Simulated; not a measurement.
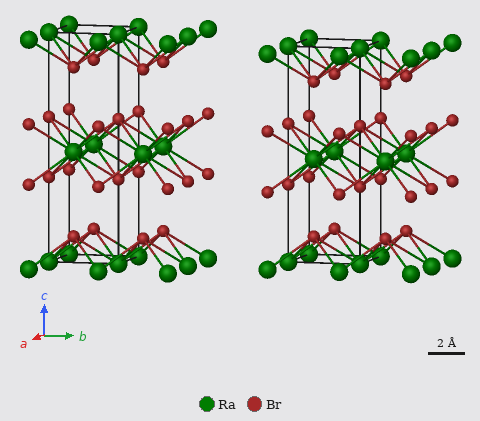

Two geometries of a crystal of RaBr₂ (built on the MoSi2 type) (coarse preliminary run), drawn at one scale. One is the start of a relaxation, the other its converged end. A ball-and-stick model of the conventional cell (2 times the calculation's cell), repeated 2 × 2 × 1 with one cell outlined, seen slightly off an axis. Lengths and directions refer to the drawn axes.

These are results of DFT PBEsol, scalar-relativistic, plane waves, PAW, not measurements. Set-up: plane-wave cutoff 600 eV; k-point mesh 6 × 6 × 6; occupations gaussian; smearing width 0.05 eV; no spin polarisation; cell relaxed at fixed volume; force threshold 0.04 eV/Å; at most 40 steps.

### Which geometry has the lower energy?

The right one is the relaxed one. Case: volume 36.756 Å^3/atom. The energy falls by 11.7 meV per atom in 3 accepted moves (4 points after the start). Largest force component: 0.24 eV/Å at the start, 0.0033 eV/Å at the end. The pressure goes from 0.71 to −1.14 GPa. At 1 point the geometry stayed and the basis and grid were re-selected for the new cell (energy shift of less than 0.05 meV per atom at most each time). The largest moves relative to the cell, 0.12 Å, are those of Br atoms. Ra stays in place. The drawn cell changes at constant volume: a = b 4.104 → 4.233 Å (+3.1 %), c 13.093 → 12.310 Å (−6.0 %). Near-neighbour distances that change, for instance: Br–Ra 3.374 → 3.459 Å. The space group stays I4/mmm (No. 139). Cost: 11 s on 4 threads of Intel(R) Xeon(R) Platinum 8488C (Sapphire Rapids), with other jobs on the host, peak memory 0.73 GiB.
